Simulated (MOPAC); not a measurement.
## Geometry relaxation, with input and output: SnCl3F (charge +1)

SnCl3F, charge +1, multiplicity 2, computed with AM1, unrestricted (MOPAC 23.2.5).

The geometry was optimised with AM1.

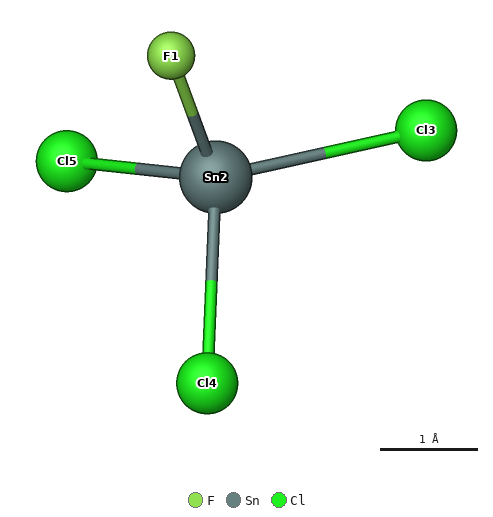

*The input geometry (ball-and-stick view, seen at a tilt; atoms are numbered from 1 in the order of the input). Sticks mark near contacts.*

Bond lengths as drawn: Cl–Sn 2.36 Å and F–Sn 1.87 Å.

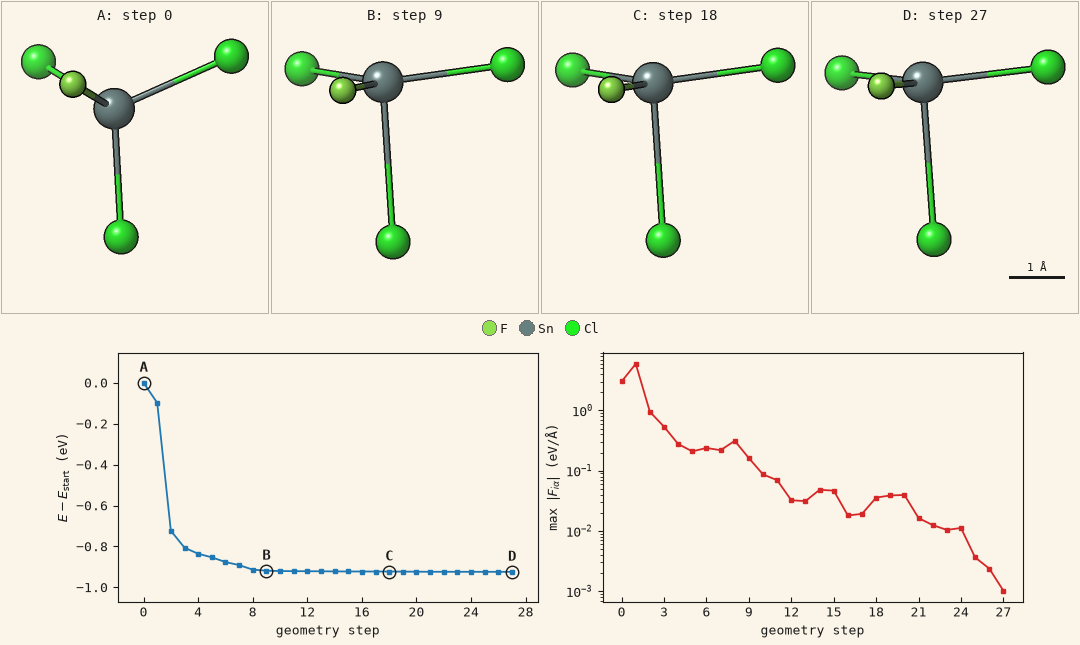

*Frames of the relaxation (ball-and-stick view, seen at a tilt) above the curves, on which the letters mark them (steps are counted from 0).*

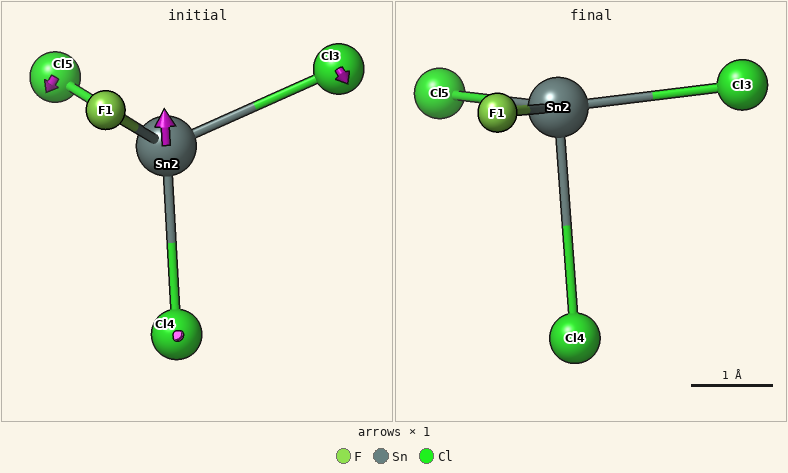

*Before (left) and after (right) the relaxation, at one scale (ball-and-stick view, seen at a tilt). The pink arrows give the displacements, at true length.*

The largest move after the best rigid fit is that of Sn2, 0.48 Å. Largest moves by element: Sn 0.48 Å, Cl 0.24 Å, F 0.08 Å. Among the contacts that change: Sn2–Cl4 2.357 → 2.900 Å, Sn2–Cl3 2.357 → 2.314 Å, F1–Sn2 1.868 → 1.849 Å. Among the angles that change: Cl3–Sn2–Cl4 110.7° → 92.6°, Cl3–Sn2–Cl5 110.8° → 127.0°, F1–Sn2–Cl4 108.2° → 94.7°. The energy falls by 0.924 eV in 27 geometry steps. Largest force component: 3 eV/Å at the start, 0.001 eV/Å at the end. (Atoms are counted from 1 in the order of the input.)

These pictures come from the run below.

### Input file (cl3fsn.mop)
```
DOUBLET DISP UHF GNORM=0.05 CHARGE=1 CYCLES=300 AM1 AUX(PRECISION=6) THREADS=1
Cl3FSn

F     -0.362999 +1    -0.148525 +1     1.893327 +1
Sn    -0.013522 +1    -0.009010 +1     0.063452 +1
Cl     1.780391 +1    -1.447355 +1    -0.452829 +1
Cl    -1.956519 +1    -0.646048 +1    -1.108047 +1
Cl     0.547198 +1     2.230548 +1    -0.409696 +1
```

Command:
```bash
mopac cl3fsn.mop
```

### The program's output
```
MOPAC v23.2.5
AM1 CALCULATION RESULTS

 *  AM1        - The AM1 Hamiltonian to be used
 *  DOUBLET    - SPIN STATE DEFINED AS A DOUBLET
 *  UHF        - UNRESTRICTED HARTREE-FOCK CALCULATION
 *
 *
 *
 *                 CHARGE ON SYSTEM = +1
 *
 *
 *
 *  THREADS=1  - MULTI-THREADING NOT USED
 *  CYCLES=    - DO A MAXIMUM OF 300 STEPS
 *  GNORM      - EXIT WHEN GRADIENT NORM DROPS BELOW 0.050
 *  AUX        - OUTPUT AUXILIARY INFORMATION
 *  DISP       - PRINT DISPERSION AND HYDROGEN BOND ENERGIES
DOUBLET DISP UHF GNORM=0.05 CHARGE=1 CYCLES=300 AM1 AUX(PRECISION=6) THREADS=1
 Cl3FSn

   ATOM   CHEMICAL          X               Y               Z
  NUMBER   SYMBOL      (ANGSTROMS)     (ANGSTROMS)     (ANGSTROMS)

     1       F         -0.36299900  *  -0.14852500  *   1.89332700  *
     2      Sn         -0.01352200  *  -0.00901000  *   0.06345200  *
     3      Cl          1.78039100  *  -1.44735500  *  -0.45282900  *
     4      Cl         -1.95651900  *  -0.64604800  *  -1.10804700  *
     5      Cl          0.54719800  *   2.23054800  *  -0.40969600  *

          CARTESIAN COORDINATES

    NO.       ATOM           X           Y           Z

     1         F         -0.3630     -0.1485      1.8933
     2        Sn         -0.0135     -0.0090      0.0635
     3        Cl          1.7804     -1.4474     -0.4528
     4        Cl         -1.9565     -0.6460     -1.1080
     5        Cl          0.5472      2.2305     -0.4097

           Empirical Formula: F Sn Cl3  =     5 atoms

      MOLECULAR POINT GROUP   :   C3v

 DOUBLET STATE CALCULATION

          UHF CALCULATION, NO. OF ALPHA ELECTRONS =   16
                           NO. OF BETA  ELECTRONS =   15

          Geometry optimization using EF

          DIAGONAL MATRIX USED AS START HESSIAN

 CYCLE:     1 TIME:   0.004 TIME LEFT:  2.00D  GRAD.:   103.945 HEAT:  114.2816
 CYCLE:     2 TIME:   0.000 TIME LEFT:  2.00D  GRAD.:   211.460 HEAT:  112.0192
 CYCLE:     3 TIME:   0.000 TIME LEFT:  2.00D  GRAD.:    34.439 HEAT:  97.59840
 CYCLE:     4 TIME:   0.000 TIME LEFT:  2.00D  GRAD.:    19.285 HEAT:  95.69606
 CYCLE:     5 TIME:   0.004 TIME LEFT:  2.00D  GRAD.:    12.920 HEAT:  95.01201
 CYCLE:     6 TIME:   0.000 TIME LEFT:  2.00D  GRAD.:    10.430 HEAT:  94.60778
 CYCLE:     7 TIME:   0.000 TIME LEFT:  2.00D  GRAD.:     9.720 HEAT:  94.07824
 CYCLE:     8 TIME:   0.000 TIME LEFT:  2.00D  GRAD.:     9.051 HEAT:  93.73244
 CYCLE:     9 TIME:   0.004 TIME LEFT:  2.00D  GRAD.:     9.309 HEAT:  93.22249
 CYCLE:    10 TIME:   0.000 TIME LEFT:  2.00D  GRAD.:     5.640 HEAT:  93.09632
 CYCLE:    11 TIME:   0.000 TIME LEFT:  2.00D  GRAD.:     3.191 HEAT:  93.06504
 CYCLE:    12 TIME:   0.000 TIME LEFT:  2.00D  GRAD.:     2.719 HEAT:  93.04906
 CYCLE:    13 TIME:   0.004 TIME LEFT:  2.00D  GRAD.:     1.583 HEAT:  93.04190
 CYCLE:    14 TIME:   0.000 TIME LEFT:  2.00D  GRAD.:     1.244 HEAT:  93.03495
 CYCLE:    15 TIME:   0.004 TIME LEFT:  2.00D  GRAD.:     1.781 HEAT:  93.02187
 CYCLE:    16 TIME:   0.004 TIME LEFT:  2.00D  GRAD.:     1.614 HEAT:  93.01333
 CYCLE:    17 TIME:   0.000 TIME LEFT:  2.00D  GRAD.:     0.816 HEAT:  93.00990
 CYCLE:    18 TIME:   0.000 TIME LEFT:  2.00D  GRAD.:     0.751 HEAT:  93.00893
 CYCLE:    19 TIME:   0.000 TIME LEFT:  2.00D  GRAD.:     1.359 HEAT:  93.00404
 CYCLE:    20 TIME:   0.004 TIME LEFT:  2.00D  GRAD.:     1.415 HEAT:  92.99995
 CYCLE:    21 TIME:   0.000 TIME LEFT:  2.00D  GRAD.:     1.766 HEAT:  92.98641
 CYCLE:    22 TIME:   0.000 TIME LEFT:  2.00D  GRAD.:     0.643 HEAT:  92.97951
 CYCLE:    23 TIME:   0.000 TIME LEFT:  2.00D  GRAD.:     0.512 HEAT:  92.97842
 CYCLE:    24 TIME:   0.000 TIME LEFT:  2.00D  GRAD.:     0.482 HEAT:  92.97693
 CYCLE:    25 TIME:   0.004 TIME LEFT:  2.00D  GRAD.:     0.430 HEAT:  92.97558
 CYCLE:    26 TIME:   0.000 TIME LEFT:  2.00D  GRAD.:     0.158 HEAT:  92.97421
 CYCLE:    27 TIME:   0.000 TIME LEFT:  2.00D  GRAD.:     0.089 HEAT:  92.97357
 CYCLE:    28 TIME:   0.004 TIME LEFT:  2.00D  GRAD.:     0.048 HEAT:  92.97355

     GRADIENT =  0.04764 IS LESS THAN CUTOFF =  0.05000

 -------------------------------------------------------------------------------
 DOUBLET DISP UHF GNORM=0.05 CHARGE=1 CYCLES=300 AM1 AUX(PRECISION=6) THREADS=1
 Cl3FSn

     GEOMETRY OPTIMISED USING EIGENVECTOR FOLLOWING (EF).
     SCF FIELD WAS ACHIEVED

                              AM1 CALCULATION

          FINAL HEAT OF FORMATION =         92.97355 KCAL/MOL =     389.00133 KJ/MOL

          TOTAL ENERGY            =     -38410.75103 KCAL/MOL = ELECTRONIC ENERGY + CORE-CORE REPULSION
          ENERGY OF ATOMS         =      38503.72458 KCAL/MOL
                              SUM =         92.97355 KCAL/MOL
          DISPERSION ENERGY       =          0.00000 KCAL/MOL
                              SUM =         92.97355 KCAL/MOL = FINAL HEAT OF FORMATION

          TOTAL ENERGY            =      -1665.64781 EV
          ELECTRONIC ENERGY       =      -3370.21538 EV
          CORE-CORE REPULSION     =       1704.56757 EV
          COSMO AREA              =        152.08 SQUARE ANGSTROMS
          COSMO VOLUME            =        148.35 CUBIC ANGSTROMS

          GRADIENT NORM           =          0.04764          =       0.02131 PER ATOM
          IONIZATION POTENTIAL    =         16.927995 EV
          ALPHA SOMO LUMO (EV)    =        -16.928 -7.984
          BETA  SOMO LUMO (EV)    =        -16.930 -8.878
          NO. OF ALPHA ELECTRONS  =         16
          NO. OF BETA  ELECTRONS  =         15
          MOLECULAR WEIGHT        =        244.0474         POINT GROUP:  Cs

          MOLECULAR DIMENSIONS (Angstroms)

            Atom       Atom       Distance
           Cl     5   Cl     3     4.14286
           Cl     4    F     1     3.56422
           Cl     3    F     1     2.43357

          SCF CALCULATIONS        =         29

          WALL-CLOCK TIME         =      0.039 SECONDS
          COMPUTATION TIME        =      0.035 SECONDS

   ATOM   CHEMICAL          X               Y               Z
  NUMBER   SYMBOL      (ANGSTROMS)     (ANGSTROMS)     (ANGSTROMS)

     1       F         -0.50984693  *  -0.19558332  *   1.90117259  *
     2      Sn          0.31807418  *   0.10059699  *   0.27430955  *
     3      Cl          1.59075465  *  -1.64852874  *  -0.54796681  *
     4      Cl         -1.99091348  *  -0.65904025  *  -1.30745624  *
     5      Cl          0.27200422  *   2.27861411  *  -0.50669886  *

                             CARTESIAN COORDINATES

   1    F       -0.509846928    -0.195583317     1.901172587
   2   Sn        0.318074176     0.100596988     0.274309550
   3   Cl        1.590754654    -1.648528739    -0.547966812
   4   Cl       -1.990913483    -0.659040247    -1.307456243
   5   Cl        0.272004219     2.278614114    -0.506698857

           Empirical Formula: F Sn Cl3  =     5 atoms

      MOLECULAR POINT GROUP   :   Cs

          ALPHA EIGENVALUES
 -51.39755 -44.56165 -41.44164 -41.34605 -21.59696 -20.21128 -19.34977 -18.96402
 -18.88796 -18.43003 -18.21284 -17.55882 -17.24475 -17.10295 -17.00040 -16.92799
  -7.98398  -2.09148  -1.25358   0.22498

           BETA EIGENVALUES
 -51.40228 -42.16208 -41.44007 -41.32286 -21.48139 -19.05617 -19.02448 -18.56374
 -18.10218 -17.99660 -17.56934 -17.19666 -17.09065 -17.00395 -16.92982  -8.87809
  -7.96796  -2.05915  -1.23975   0.21190

              NET ATOMIC CHARGES AND DIPOLE CONTRIBUTIONS

  ATOM NO.   TYPE          CHARGE      No. of ELECS.   s-Pop       p-Pop
    1          F          -0.642672        7.6427     1.87126     5.77141
    2         Sn           2.304460        1.6955     0.93162     0.76392
    3         Cl          -0.393499        7.3935     1.97482     5.41868
    4         Cl           0.125181        6.8748     1.99395     4.88087
    5         Cl          -0.393469        7.3935     1.97483     5.41864
 DIPOLE           X         Y         Z       TOTAL
 POINT-CHG.    -0.086    -0.011    -1.329     1.332
 HYBRID        -0.415    -0.151     1.137     1.220
 SUM           -0.501    -0.162    -0.192     0.560

          ATOMIC ORBITAL ELECTRON POPULATIONS

     Atom    s        px        py        pz
    1  F   1.87126   1.93276   1.95867   1.87998
    2 Sn   0.93162   0.21722   0.31917   0.22754
    3 Cl   1.97482   1.82368   1.68580   1.90920
    4 Cl   1.99395   1.83325   1.08547   1.96215
    5 Cl   1.97483   1.96855   1.53461   1.91548

                    (SZ)    =    0.500000
                    (S**2)  =    0.750567

          ATOMIC ORBITAL SPIN POPULATIONS

    Atom   Total    s     px     py     pz
         Atomic
    1  F -0.0012 -0.000  0.000  0.000 -0.002
    2 Sn -0.0064 -0.002 -0.003 -0.001 -0.001
    3 Cl  0.0004 -0.000 -0.000 -0.000  0.001
    4 Cl  1.0066  0.000  0.098  0.904  0.003
    5 Cl  0.0007 -0.000  0.000 -0.000  0.001

 *                    *
 * JOB ENDED NORMALLY *
 *                    *

 TOTAL JOB TIME:             0.04 SECONDS

 == MOPAC DONE ==
```

### Trajectory as extended XYZ (Å, eV, eV/Å), 19 of the 28 frames kept, from step=0 to step=27
```
5
Properties=species:S:1:pos:R:3:forces:R:3 step=0 energy=4.95572
F    -0.3630   -0.1485    1.8933   -0.3096  -0.0975  -0.5013
Sn   -0.0135   -0.0090    0.0635    3.0231   0.9813   1.9971
Cl    1.7804   -1.4474   -0.4528   -0.4064  -0.0932  -0.1589
Cl   -1.9565   -0.6460   -1.1080   -1.9240  -0.6267  -1.1732
Cl    0.5472    2.2305   -0.4097   -0.3832  -0.1639  -0.1637
5
Properties=species:S:1:pos:R:3:forces:R:3 step=2 energy=4.23227
F    -0.4038   -0.1749    1.9636   -0.1965  -0.0149  -0.3792
Sn    0.1197    0.0646    0.1940    0.9491  -0.3084   0.7672
Cl    1.7309   -1.4720   -0.5198   -0.3074  -0.0410  -0.0420
Cl   -2.0810   -0.7077   -1.2775   -0.2508  -0.0789  -0.1427
Cl    0.5072    2.2013   -0.4636   -0.1945   0.4432  -0.2033
5
Properties=species:S:1:pos:R:3:forces:R:3 step=3 energy=4.14977
F    -0.4208   -0.1824    1.9927   -0.1410  -0.0068  -0.3303
Sn    0.1671    0.0697    0.2471    0.5369  -0.0934   0.3624
Cl    1.7089   -1.4785   -0.5464   -0.2231  -0.0862  -0.0121
Cl   -2.1166   -0.7214   -1.3342    0.0417   0.0179   0.0533
Cl    0.4906    2.2178   -0.4988   -0.2145   0.1685  -0.0731
5
Properties=species:S:1:pos:R:3:forces:R:3 step=4 energy=4.12011
F    -0.4390   -0.1901    1.9984   -0.1029  -0.0013  -0.2702
Sn    0.2062    0.0750    0.2775    0.2772   0.0588   0.1569
Cl    1.6889   -1.4872   -0.5587   -0.1308  -0.1410  -0.0201
Cl   -2.1362   -0.7285   -1.3626    0.1594   0.0564   0.1322
Cl    0.4720    2.2296   -0.5178   -0.2029   0.0272   0.0011
5
Properties=species:S:1:pos:R:3:forces:R:3 step=6 energy=4.07962
F    -0.5015   -0.2139    1.9464   -0.0295   0.0217  -0.1010
Sn    0.2972    0.1023    0.3062   -0.1429   0.0546  -0.0484
Cl    1.6405   -1.5395   -0.5620    0.0348  -0.1807  -0.0489
Cl   -2.1435   -0.7338   -1.3665    0.2384   0.0848   0.1695
Cl    0.4068    2.2547   -0.5251   -0.1009   0.0196   0.0289
5
Properties=species:S:1:pos:R:3:forces:R:3 step=8 energy=4.04251
F    -0.5946   -0.2350    1.7770   -0.1310  -0.0264   0.3131
Sn    0.3398    0.1188    0.2330    0.0582  -0.0045  -0.1796
Cl    1.6156   -1.6556   -0.5123    0.0554  -0.0121  -0.0526
Cl   -2.0364   -0.6975   -1.2177   -0.0054   0.0036  -0.0434
Cl    0.3150    2.3198   -0.4656    0.0228   0.0395  -0.0376
5
Properties=species:S:1:pos:R:3:forces:R:3 step=9 energy=4.03704
F    -0.5723   -0.2291    1.8238   -0.0796  -0.0056   0.1618
Sn    0.3263    0.1138    0.2507   -0.0134  -0.0088  -0.1252
Cl    1.6244   -1.6282   -0.5266    0.0331  -0.0374  -0.0411
Cl   -2.0604   -0.7055   -1.2542    0.0699   0.0281   0.0221
Cl    0.3386    2.3051   -0.4814   -0.0100   0.0237  -0.0177
5
Properties=species:S:1:pos:R:3:forces:R:3 step=10 energy=4.03568
F    -0.5703   -0.2271    1.8312   -0.0454   0.0056   0.0868
Sn    0.3193    0.1110    0.2491   -0.0066  -0.0060  -0.0578
Cl    1.6288   -1.6263   -0.5284    0.0125  -0.0229  -0.0328
Cl   -2.0573   -0.7039   -1.2537    0.0563   0.0230   0.0153
Cl    0.3423    2.3054   -0.4826   -0.0168   0.0003  -0.0115
5
Properties=species:S:1:pos:R:3:forces:R:3 step=12 energy=4.03468
F    -0.5729   -0.2233    1.8376    0.0086   0.0196  -0.0132
Sn    0.3134    0.1078    0.2478    0.0055  -0.0126   0.0293
Cl    1.6326   -1.6288   -0.5330   -0.0212   0.0130  -0.0117
Cl   -2.0474   -0.6994   -1.2495    0.0265   0.0123  -0.0030
Cl    0.3413    2.3064   -0.4845   -0.0193  -0.0323  -0.0013
5
Properties=species:S:1:pos:R:3:forces:R:3 step=14 energy=4.03381
F    -0.5755   -0.2155    1.8427   -0.0118  -0.0007   0.0482
Sn    0.3182    0.1061    0.2576    0.0016  -0.0018  -0.0456
Cl    1.6273   -1.6262   -0.5429   -0.0082  -0.0024  -0.0030
Cl   -2.0409   -0.6948   -1.2553    0.0307   0.0130   0.0018
Cl    0.3333    2.2965   -0.4905   -0.0122  -0.0081  -0.0015
5
Properties=species:S:1:pos:R:3:forces:R:3 step=15 energy=4.03344
F    -0.5770   -0.2088    1.8493   -0.0026  -0.0075   0.0431
Sn    0.3183    0.1035    0.2629   -0.0015   0.0050  -0.0467
Cl    1.6252   -1.6241   -0.5505   -0.0077  -0.0072   0.0066
Cl   -2.0330   -0.6899   -1.2579    0.0212   0.0084  -0.0026
Cl    0.3284    2.2894   -0.4949   -0.0095   0.0014  -0.0003
5
Properties=species:S:1:pos:R:3:forces:R:3 step=16 energy=4.03329
F    -0.5769   -0.2040    1.8556    0.0181  -0.0072   0.0084
Sn    0.3160    0.1009    0.2649   -0.0023   0.0061  -0.0100
Cl    1.6248   -1.6227   -0.5552   -0.0117  -0.0074   0.0133
Cl   -2.0255   -0.6855   -1.2586    0.0055   0.0026  -0.0112
Cl    0.3255    2.2848   -0.4977   -0.0096   0.0059  -0.0005
5
Properties=species:S:1:pos:R:3:forces:R:3 step=18 energy=4.03304
F    -0.5673   -0.2101    1.8584    0.0266   0.0080  -0.0286
Sn    0.3134    0.1022    0.2609   -0.0050   0.0017   0.0358
Cl    1.6236   -1.6256   -0.5482   -0.0115  -0.0053   0.0028
Cl   -2.0261   -0.6852   -1.2611    0.0037   0.0037  -0.0112
Cl    0.3250    2.2895   -0.4968   -0.0139  -0.0081   0.0012
5
Properties=species:S:1:pos:R:3:forces:R:3 step=20 energy=4.03227
F    -0.5062   -0.2171    1.9017    0.0130   0.0350  -0.0386
Sn    0.3157    0.1056    0.2751   -0.0059  -0.0299   0.0396
Cl    1.5868   -1.6462   -0.5426    0.0081   0.0000  -0.0089
Cl   -1.9883   -0.6567   -1.3049   -0.0092  -0.0027  -0.0053
Cl    0.2751    2.2805   -0.5164   -0.0060  -0.0023   0.0133
5
Properties=species:S:1:pos:R:3:forces:R:3 step=21 energy=4.03197
F    -0.5230   -0.2119    1.8911   -0.0010   0.0164   0.0033
Sn    0.3160    0.1038    0.2736    0.0080  -0.0122  -0.0031
Cl    1.5955   -1.6401   -0.5469    0.0056  -0.0053  -0.0031
Cl   -1.9965   -0.6631   -1.2945   -0.0061  -0.0007  -0.0062
Cl    0.2863    2.2802   -0.5121   -0.0065   0.0019   0.0091
5
Properties=species:S:1:pos:R:3:forces:R:3 step=22 energy=4.03193
F    -0.5253   -0.2090    1.8915    0.0030   0.0125   0.0015
Sn    0.3164    0.1029    0.2746    0.0027  -0.0060  -0.0045
Cl    1.5962   -1.6392   -0.5491    0.0054  -0.0073  -0.0003
Cl   -1.9965   -0.6632   -1.2944   -0.0053  -0.0006  -0.0058
Cl    0.2865    2.2790   -0.5120   -0.0058   0.0013   0.0091
5
Properties=species:S:1:pos:R:3:forces:R:3 step=24 energy=4.03180
F    -0.5189   -0.2003    1.8986    0.0031   0.0032   0.0039
Sn    0.3176    0.1008    0.2770   -0.0015   0.0041  -0.0112
Cl    1.5928   -1.6422   -0.5518    0.0047  -0.0077   0.0034
Cl   -1.9918   -0.6599   -1.3019   -0.0038  -0.0007  -0.0027
Cl    0.2783    2.2761   -0.5116   -0.0024   0.0012   0.0066
5
Properties=species:S:1:pos:R:3:forces:R:3 step=26 energy=4.03172
F    -0.5095   -0.1952    1.9016   -0.0006  -0.0007   0.0018
Sn    0.3181    0.1005    0.2746    0.0009   0.0003  -0.0024
Cl    1.5905   -1.6486   -0.5482    0.0010  -0.0006   0.0006
Cl   -1.9906   -0.6589   -1.3079   -0.0009   0.0010   0.0006
Cl    0.2717    2.2784   -0.5068   -0.0004  -0.0001  -0.0006
5
Properties=species:S:1:pos:R:3:forces:R:3 step=27 energy=4.03172
F    -0.5098   -0.1956    1.9012    0.0002   0.0000   0.0002
Sn    0.3181    0.1006    0.2743    0.0001  -0.0001  -0.0004
Cl    1.5908   -1.6485   -0.5480    0.0010  -0.0005   0.0003
Cl   -1.9909   -0.6590   -1.3075   -0.0010   0.0010   0.0004
Cl    0.2720    2.2786   -0.5067   -0.0004  -0.0004  -0.0005
```

### Key numbers

| quantity | value |
| --- | --- |
| outcome | converged |
| total energy | −61.211428 hartree |
| dispersion energy | 0.000000 hartree |
| heat of formation | 92.97 kcal/mol |
| basis functions | 20 |
| largest force | 0.001 eV/Å |
| ⟨S²⟩ | 0.751 |
| hardware | 1 thread of Intel Xeon (Granite Rapids), 128 GiB of memory available, shared host |
| peak memory | 0.082 GiB |

### Notes

MOPAC's energies along a path are heats of formation.
